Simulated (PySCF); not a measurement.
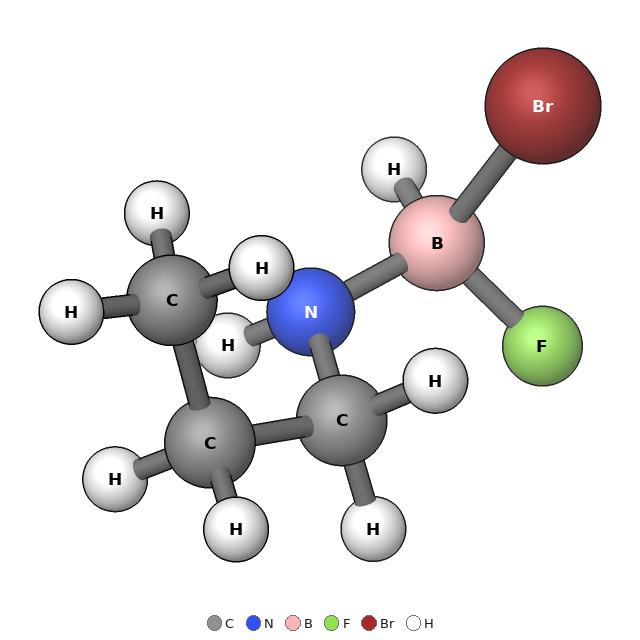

State: charge −1, singlet. The geometry was computed by an optimisation with GFN2-xTB. No frequency run is at hand to confirm it as a minimum. Level of theory: CAM-B3LYP/def2-SVPD, gas phase (PySCF 2.14.0).

### What is the mean static polarisability?

94.3 bohr³.

### What is the HOMO energy (Kohn–Sham orbital)?

−3.24 eV.

The geometry is semi-empirical. Around B, Br such bond lengths and angles can be off by a tenth of an ångström or more and by several degrees, and values that hang on the shape move with them.

Time and hardware: the TDDFT CAM-B3LYP/def2-SVPD run behind this (16 atoms in its input) needed 61 s of wall time on one thread (processor not recorded).
